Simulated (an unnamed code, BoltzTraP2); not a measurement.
# NaLaTe2 (invented, CuAu-ordered zincblende type): deformation potentials from strained cells

Wanted: volume and shear deformation potentials of NaLaTe2 (invented, CuAu-ordered zincblende type), with elastic constants from the same runs. The cell was relaxed beforehand at this level; its volume lies 16.9 % under that of the starting entry.

Main program and level: unnamed code; DFT PBEsol, scalar-relativistic, plane waves, PAW.

**1. The structure**

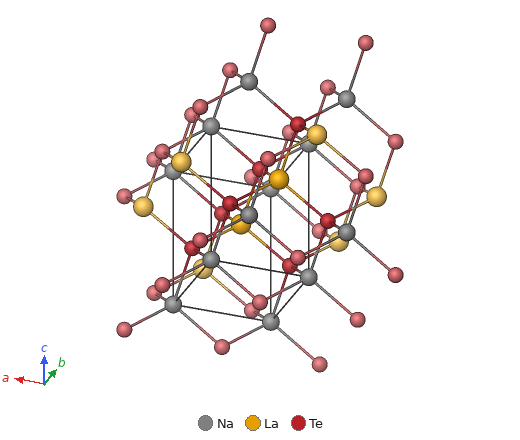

Start, viewed from a free direction; sodium grey, lanthanum orange, tellurium red. 1×2×1 cells are drawn. Some periodic images of atoms are drawn too.

**2. Tighter thresholds**

The runs that follow take small differences, which need a base closer to rest than an ordinary relaxation gives.

File input.yaml:

```yaml
crystal:
  lattice:
    - [5.00846144, 0.0, 0.0]
    - [0.0, 5.00846144, 0.0]
    - [0.0, 0.0, 7.1685807815]
  atoms:
    - { symbol: Na, position: [0.0, 0.0, 0.0] }
    - { symbol: La, position: [0.5, 0.5, 0.5] }
    - { symbol: Te, position: [0.0, 0.5, 0.2540236538] }
    - { symbol: Te, position: [0.5, 0.0, 0.7459763462] }
kpoints:
  mp_grid: { grid: [6, 6, 4] }
hamiltonian:
  xc: pbesol
scf:
  occupations: { method: fixed }
output:
  forces: true
  stress: true
  eigenvalues: true
relax:
  adjacent_minimum: "off"
  f_tol: 0.001
  max_steps: 60
  cell: { stress_tol: 0.01 }
```

The run is started by

```bash
$ dft run input.yaml --threads 2 --pin off --max-ram 5120MiB --backend cpu --events-out ev --progress --plain --runs-dir out
```

Numbers of over 12 decimals in the logs are rounded to 6 here.

The log of the run:

```text
Engine: dft, x86_64-unknown-linux-gnu
Pseudopotentials: kind: paw
Pseudopotential: Na, paw, valence charge 9, recommended cutoff 420 eV (normal), Na.paw
Pseudopotential: La, paw, valence charge 11, recommended cutoff 420 eV (normal), La.paw
Pseudopotential: Te, paw, valence charge 16, recommended cutoff 420 eV (normal), Te.paw
Functional definition: PBEsol
  exchange = pbesol_x
[...]
F+E_penalty+E_count = -21444.33413628 eV   max|allowed force component| = 2.455e-4 eV/Å   (the final SCF, on the basis selected at the relaxed cell)
  cell:  # Å, volume = 179.8216 Å³
    - [5.00846144, 0.0, 0.0]
    - [0.0, 5.00846144, 0.0]
    - [0.0, 0.0, 7.1685807815]
  atoms:
    - { symbol: Na, position: [0.0, 0.0, 0.0] }
    - { symbol: La, position: [0.5, 0.5, 0.500000] }
    - { symbol: Te, position: [0.0, 0.5, 0.254024] }
    - { symbol: Te, position: [0.5, 0.0, 0.745976] }
[key lines of the parts left out:]
SCF converged after 7 iterations
Free energy (F): -21444.334136 eV
Fermi energy:    3.528253 eV
P = ⅓ Tr σ = -0.0017 GPa (-0.017 kbar)
```

Elapsed: 6 s, on 2 threads of AMD EPYC 9R45, shared host; peak memory 0.56 GiB.

Little changed from the start: no atom moved by 0.005 Å and no cell edge by 0.1 %.

This step gave:

```
free energy                         : -21444.3341 eV
pressure                            : -0.001718 GPa
energy per atom                     : -5361.0835 eV
volume per atom                     : 44.96 Å³
VBM k                               : 0, 0, -0.5
CBM k                               : 0, 0, 0
gap on the ground-state mesh        : 2.130 eV
direct gap on the ground-state mesh : 2.289 eV
```

**3. Curvature at the band edges**

Central differences along 13 directions give the curvature at each extremum. Two step lengths are used, which the caption names.

input.yaml, the sections that differ from step 2:

```yaml
scf:
  occupations: { method: gaussian, width: 0.01 }
  n_extra_bands: 10
output:
  eigenvalues: true
  eigenstates:
    kpoints:
      - [0.0, 0.0, 0.0]
      - [0.006376971, 0.0, 0.0]
      - [0.0, 0.006376971, 0.0]
      - [0.0, 0.0, 0.009127321]
      - [0.0045092, 0.0045092, 0.0]
      - [0.0045092, -0.0045092, 0.0]
      - [0.0045092, 0.0, 0.00645399]
      - [0.0045092, 0.0, -0.00645399]
      [... 204 more points cut here ...]
checkpoint:
  read: start.run
  write: ck
  compress: false
  write_wavefunctions: false
  write_every: 100000
# crystal, kpoints, hamiltonian: as in step 2
# relax: removed
```

The log of the run:

```text
Warning: checkpoint.read: basis.xc_grid differs: saved 2, current 1 (points along each axis for each point of the dense box; where the key is left out runs that use forces, runs that use the stress, dielectric runs by a finite field, finite-displacement phonons, runs of phonons.displacement_patterns under a GGA or a meta-GGA, phonons by method: dfpt, dielectric runs by the response, runs on support functions, runs on [...]
[...]
--- Band table (eV; the first three rows and the last of 30) ---
  k-point 0: bands = [... 22 lower, 2.5835, 2.7088, 3.3692, 3.3692, 5.6584, 6.0588, 6.1361, 6.1847, ... 6 higher]
  k-point 1: bands = [... 22 lower, 2.5253, 2.5541, 3.4527, 3.4527, 5.8094, 6.0656, 6.1354, 6.1812, ... 6 higher]
  k-point 2: bands = [... 22 lower, 2.4757, 2.4757, 3.5283, 3.5283, 5.9284, 6.0867, 6.1346, 6.1774, ... 6 higher]
  k-point 29: bands = [... 22 lower, 2.5161, 2.7414, 3.1138, 3.1138, 6.0129, 6.0129, 6.0900, 6.1074, ... 6 higher]
[key lines of the parts left out:]
SCF converged after 3 iterations
Free energy (F): -21444.334169 eV
Fermi energy:    4.593350 eV
```

Elapsed: 16 s, on 2 threads; peak memory 0.93 GiB.

This step gave:

```
free energy                     : -21444.3342 eV
gap                             : 2.130 eV
least direct gap at the extrema : 2.289 eV
```

Principal masses from central differences at 0.008 and 0.03 1/Å; none where several bands meet, where no mass tensor could be fitted or where the gap at the point is too small for a parabola. Band extrema:

```
      band     point      k1      k2    k3  valleys in the zone  degeneracy  E - E_VBM (eV)  direct gap there (eV)  m1 (m_e)  m2 (m_e)  m3 (m_e)  DOS mass of one valley (m_e)  conductivity mass (m_e)  non-parabolicity (1/eV)
conduction         Γ       0       0     0                    1           1            2.13                  2.289     0.635     0.635     0.887                          0.71                    0.701                        -
conduction  Γ-M 0.77   0.384   0.384     0                    4           1           2.307                  2.624     0.922      1.55      1.88                          1.39                     1.32                        -
   valence         Z       0       0  -0.5                    1           2               0                    2.4         -         -         -                             -                        -                        -
   valence  Γ-M 0.68  0.3396  0.3396     0                    4           1         -0.3077                   2.63      1.98      2.64      3.08                          2.52                     2.48                        -
```

The refined gap is 2.130 eV, within a few meV of the value on the ground-state mesh. Spin–orbit coupling is left out, and with these heavy atoms it can move the edges and change the masses.

**4. Strained cell: uniform, +0.5 %**

Uniform scaling of the cell gives the volume potentials and the stiffness against it.

The cell differs from the one that the last finished run ended in (a 5.008 → 5.034 Å, b 5.008 → 5.034 Å, c 7.169 → 7.204 Å).

File input.yaml:

```yaml
crystal:
  lattice:
    - [5.0335037472, 0.0, 0.0]
    - [0.0, 5.0335037472, 0.0]
    - [0.0, 0.0, 7.2044236854]
  atoms:
    - { symbol: Na, position: [0.0, 0.0, 0.0] }
    - { symbol: La, position: [0.5, 0.5, 0.5] }
    - { symbol: Te, position: [0.0, 0.5, 0.2540236538] }
    - { symbol: Te, position: [0.5, 0.0, 0.7459763462] }
kpoints:
  mp_grid: { grid: [4, 4, 4] }
hamiltonian:
  xc: pbesol
scf:
  occupations: { method: gaussian, width: 0.01 }
  n_extra_bands: 8
output:
  forces: true
  stress: true
  eigenvalues: true
  eigenstates:
    kpoints:
      - [0.0, 0.0, 0.0]
      - [-0.384017601, -0.384017601, 0.0]
      - [-0.384017601, 0.384017601, 0.0]
      - [0.0, 0.0, 0.5]
  write_potential: true
  volumetric_format: npy
relax:
  adjacent_minimum: "off"
  f_tol: 0.002
  max_steps: 30
```

The log of the run:

```text
[...]
k-point 17: bands = [... 22 lower, 2.4320, 2.6260, 3.0015, 3.0015, 5.8910, 5.8910, 5.9466, 5.9649, ... 4 higher]
--- Relaxed structure (4 steps of the walk, 4 accepted, 0 SCFs on fresh bases) ---
  F+E_penalty+E_count = -21444.33018864 eV   max|allowed force component| = 1.369e-4 eV/Å
  atoms:
    - { symbol: Na, position: [0, 0.0, 0] }
    - { symbol: La, position: [0.5, 0.5, 0.500000] }
    - { symbol: Te, position: [0, 0.5, 0.256008] }
    - { symbol: Te, position: [0.5, 0.0, 0.743992] }
[key lines of the parts left out:]
SCF converged after 3 iterations
Free energy (F): -21444.330189 eV
Fermi energy:    4.468450 eV
P = ⅓ Tr σ = -0.2689 GPa (-2.689 kbar)
```

Wall time 7 s (2 threads); peak memory 0.54 GiB; 14 s of CPU time.

Step by step:

```
step  energy less that of the first step (eV)  largest force component (eV/Å)
   1                                   0.0000                          0.0679
   2                                  -0.0007                          0.0365
   3                                  -0.0010                          0.0001
   4                                  -0.0010                          0.0001
```

Forces are held to the 8 operations that the run works with; a distortion that breaks them can't arise in this run.

The atoms that moved most (Å):

```
atom     dx     dy      dz  length
 Te3  0.000  0.000   0.014   0.014
 Te4  0.000  0.000  -0.014   0.014
```

The relaxed structure:

```xyz
4
Lattice="5.0335 0.0000 0.0000 0.0000 5.0335 0.0000 0.0000 0.0000 7.2044" Properties=species:S:1:pos:R:3 pbc="T T T"
Na    0.0000    0.0000    0.0000
La    2.5168    2.5168    3.6022
Te    0.0000    2.5168    1.8444
Te    2.5168    0.0000    5.3600
```

A gap read on the k-mesh alone can miss the band edges.

From the run's Fermi level; bands 1 to 26 are filled. Levels at the listed points:

```
    k1      k2   k3  band 24 (eV)  band 25 (eV)  band 26 (eV)  band 27 (eV)  band 28 (eV)  band 29 (eV)
     0       0    0        -1.876        -1.212        -1.212         1.063         1.455         1.522
-0.384  -0.384    0        -1.635        -1.567         -1.38         1.247         1.354         1.508
-0.384   0.384    0        -1.635        -1.567         -1.38         1.247         1.354         1.508
     0       0  0.5        -2.104        -1.063        -1.063         1.324         1.477         1.521
```

The pressure is -0.27 GPa.

**5. Strained cell: uniform, -0.5 %**

The same strain reversed: the difference of the two runs gives the linear term.

The cell differs from the one that the last finished run ended in (a 5.034 → 4.983 Å, b 5.034 → 4.983 Å, c 7.204 → 7.133 Å).

input.yaml, as its differences from that of step 4:

```diff
@@ -2,5 +2,5 @@
   lattice:
-    - [5.0335037472, 0.0, 0.0]
-    - [0.0, 5.0335037472, 0.0]
-    - [0.0, 0.0, 7.2044236854]
+    - [4.9834191328, 0.0, 0.0]
+    - [0.0, 4.9834191328, 0.0]
+    - [0.0, 0.0, 7.1327378776]
   atoms:
```

The log of the run:

```text
[...]
Crystal: 4 atoms, lattice volume = 177.138 Å³
Basis set: ecut = 420 eV, 3483 PW (Γ), exchange–correlation on 72×72×96 points (8 copies of the dense FFT grid, shifted against one another)
Bands: 34, of which v1, the nominal top of the filled ones, is band 26 counted from 1 (25 counted from 0)
Symmetry: 8 space group operations
[...]
k-point 17: bands = [... 22 lower, 2.6035, 2.8602, 3.2298, 3.2298, 6.1383, 6.1383, 6.2370, 6.2534, ... 4 higher]
--- Relaxed structure (4 steps of the walk, 4 accepted, 0 SCFs on fresh bases) ---
  F+E_penalty+E_count = -21444.33009546 eV   max|allowed force component| = 1.627e-4 eV/Å
  atoms:
    - { symbol: Na, position: [0, 0.0, 0.0] }
    - { symbol: La, position: [0.5, 0.5, 0.5] }
    - { symbol: Te, position: [0, 0.5, 0.252005] }
    - { symbol: Te, position: [0.5, 0.0, 0.747995] }
[key lines of the parts left out:]
SCF converged after 4 iterations
Free energy (F): -21444.330095 eV
Fermi energy:    4.722146 eV
P = ⅓ Tr σ = 0.2900 GPa (2.900 kbar)
```

It took 6.7 s on 2 threads; peak memory 0.53 GiB.

Step by step:

```
step  energy less that of the first step (eV)  largest force component (eV/Å)
   1                                   0.0000                          0.0735
   2                                  -0.0006                          0.0472
   3                                  -0.0011                          0.0002
   4                                  -0.0011                          0.0002
```

The run keeps the 8 symmetry operations that it works with, so distortions that break them were not tested.

The atoms that moved most (Å):

```
atom     dx     dy      dz  length
 Te4  0.000  0.000   0.014   0.014
 Te3  0.000  0.000  -0.014   0.014
```

Final coordinates:

```
Na La Te
1.0
     4.98342    0.00000    0.00000
     0.00000    4.98342    0.00000
     0.00000    0.00000    7.13274
Na La Te
1 1 2
Direct
  0.00000 0.00000 0.00000
  0.50000 0.50000 0.50000
  0.00000 0.50000 0.25201
  0.50000 0.00000 0.74799
```

From the run's Fermi level; bands 1 to 26 are filled. Levels at the listed points:

```
    k1      k2   k3  band 24 (eV)  band 25 (eV)  band 26 (eV)  band 27 (eV)  band 28 (eV)  band 29 (eV)
     0       0    0        -1.892        -1.237        -1.237         1.066         1.474         1.563
-0.384  -0.384    0        -1.659        -1.582        -1.384         1.236         1.351         1.545
-0.384   0.384    0        -1.659        -1.582        -1.384         1.236         1.351         1.545
     0       0  0.5        -2.131        -1.066        -1.066         1.345         1.509         1.562
```

The pressure is 0.29 GPa.

From the first step to the last the energy fell by 0.001 eV, and the largest move was 0.014 Å (Te4 and 1 other atom alike).

**6. Strained cell: along x, +0.5 %**

A stretch along x gives the potentials and stresses for that axis.

The cell differs from the one that the last finished run ended in (a 4.983 → 5.034 Å, b 4.983 → 5.008 Å, c 7.133 → 7.169 Å).

input.yaml, as its differences from that of step 5:

```diff
@@ -2,5 +2,5 @@
   lattice:
-    - [4.9834191328, 0.0, 0.0]
-    - [0.0, 4.9834191328, 0.0]
-    - [0.0, 0.0, 7.1327378776]
+    - [5.0335037472, 0.0, 0.0]
+    - [0.0, 5.00846144, 0.0]
+    - [0.0, 0.0, 7.1685807815]
   atoms:
```

The log of the run:

```text
[...]
Crystal: 4 atoms, lattice volume = 180.721 Å³
Basis set: ecut = 420 eV, 3555 PW (Γ), exchange–correlation on 72×72×96 points (8 copies of the dense FFT grid, shifted against one another)
Bands: 34, of which v1, the nominal top of the filled ones, is band 26 counted from 1 (25 counted from 0)
Symmetry: 4 space group operations
[...]
k-point 26: bands = [... 22 lower, 2.4887, 2.7001, 3.0730, 3.0821, 5.9715, 5.9745, 6.0406, 6.0574, ... 4 higher]
--- Relaxed structure (4 steps of the walk, 3 accepted, 0 SCFs on fresh bases) ---
  F+E_penalty+E_count = -21444.33214429 eV   max|allowed force component| = 8.428e-4 eV/Å
  atoms:
    - { symbol: Na, position: [0, 0, -0.000592833] }
    - { symbol: La, position: [0.5, 0.500000, 0.499444] }
    - { symbol: Te, position: [0, 0.500000, 0.255224] }
    - { symbol: Te, position: [0.5, 0, 0.745924] }
[key lines of the parts left out:]
SCF converged after 5 iterations
Free energy (F): -21444.332144 eV
Fermi energy:    4.556446 eV
P = ⅓ Tr σ = -0.0940 GPa (-0.940 kbar)
```

It took 9.7 s on 2 threads; peak memory 0.56 GiB; 19 s of CPU time.

The steps of the relaxation:

```
step  energy less that of the first step (eV)  largest force component (eV/Å)
   1                                   0.0000                          0.0539
   2                                   0.0001                          0.0760
   3                                  -0.0003                          0.0100
   4                                  -0.0003                          0.0008
```

Relaxation step 2 was tried and not accepted.

Forces are held to the 4 operations that the run works with; a distortion that breaks them can't arise in this run.

The relaxed structure:

```
Na La Te
1.0
     5.03350    0.00000    0.00000
     0.00000    5.00846    0.00000
     0.00000    0.00000    7.16858
Na La Te
1 1 2
Direct
  0.00000 0.00000 0.99941
  0.50000 0.50000 0.49944
  0.00000 0.50000 0.25522
  0.50000 0.00000 0.74592
```

From the run's Fermi level; bands 1 to 26 are filled. Levels at the listed points:

```
    k1      k2   k3  band 24 (eV)  band 25 (eV)  band 26 (eV)  band 27 (eV)  band 28 (eV)  band 29 (eV)
     0       0    0        -1.883         -1.24        -1.215         1.061         1.457          1.53
-0.384  -0.384    0        -1.645        -1.579        -1.383         1.237         1.348         1.514
-0.384   0.384    0        -1.645        -1.579        -1.383         1.237         1.348         1.514
     0       0  0.5        -2.112        -1.081        -1.061         1.327         1.483         1.528
```

**7. Strained cell: along x, -0.5 %**

The same strain reversed: the difference of the two runs gives the linear term.

The cell differs from the one that the last finished run ended in (a 5.034 → 4.983 Å).

input.yaml, as its differences from that of step 6:

```diff
@@ -2,3 +2,3 @@
   lattice:
-    - [5.0335037472, 0.0, 0.0]
+    - [4.9834191328, 0.0, 0.0]
     - [0.0, 5.00846144, 0.0]
```

The log of the run:

```text
[...]
Crystal: 4 atoms, lattice volume = 178.922 Å³
Basis set: ecut = 420 eV, 3539 PW (Γ), exchange–correlation on 72×72×96 points (8 copies of the dense FFT grid, shifted against one another)
Bands: 34, of which v1, the nominal top of the filled ones, is band 26 counted from 1 (25 counted from 0)
Symmetry: 4 space group operations
[...]
k-point 26: bands = [... 22 lower, 2.5450, 2.7844, 3.1465, 3.1560, 6.0530, 6.0556, 6.1400, 6.1544, ... 4 higher]
--- Relaxed structure (4 steps of the walk, 3 accepted, 0 SCFs on fresh bases) ---
  F+E_penalty+E_count = -21444.33215922 eV   max|allowed force component| = 1.085e-3 eV/Å
  atoms:
    - { symbol: Na, position: [0, 0, 0.00064387] }
    - { symbol: La, position: [0.5, 0.500000, 0.500535] }
    - { symbol: Te, position: [0, 0.500000, 0.252755] }
    - { symbol: Te, position: [0.5, 0, 0.746066] }
[key lines of the parts left out:]
SCF converged after 5 iterations
Free energy (F): -21444.332159 eV
Fermi energy:    4.642118 eV
P = ⅓ Tr σ = 0.0959 GPa (0.959 kbar)
```

Wall time 9.4 s (2 threads); peak memory 0.57 GiB; 18 s of CPU time.

The steps of the relaxation:

```
step  energy less that of the first step (eV)  largest force component (eV/Å)
   1                                   0.0000                          0.0563
   2                                   0.0001                          0.0821
   3                                  -0.0004                          0.0126
   4                                  -0.0004                          0.0011
```

Relaxation step 2 was tried and not accepted.

The run keeps the 4 symmetry operations that it works with, so distortions that break them were not tested.

Final coordinates:

```xyz
4
Lattice="4.9834 0.0000 0.0000 0.0000 5.0085 0.0000 0.0000 0.0000 7.1686" Properties=species:S:1:pos:R:3 pbc="T T T"
Na    0.0000    0.0000    0.0046
La    2.4917    2.5042    3.5881
Te    0.0000    2.5042    1.8119
Te    2.4917    0.0000    5.3482
```

From the run's Fermi level; bands 1 to 26 are filled. Levels at the listed points:

```
    k1      k2   k3  band 24 (eV)  band 25 (eV)  band 26 (eV)  band 27 (eV)  band 28 (eV)  band 29 (eV)
     0       0    0        -1.895        -1.244        -1.218         1.058         1.463         1.544
-0.384  -0.384    0        -1.653        -1.587        -1.391         1.236         1.347         1.528
-0.384   0.384    0        -1.653        -1.587        -1.391         1.236         1.347         1.528
     0       0  0.5        -2.118        -1.079        -1.058         1.332         1.493         1.543
```

From the first step to the last the energy fell by 0.000 eV, and the largest move was 0.009 Å (Te3).

[end of part 1 of 2]

[Launcher and loader lines and one remark on files are left out of these logs.]

[Logs are printed without paths, hosts, clocks, repeated set-up lines and the standing remarks that a program may print on its own settings, such as how far it seeks lower states.]

[Hosts, paths, dates, database ids (printed as entryN), source tags and the programs' standing remarks are cut or masked in the printed files.]
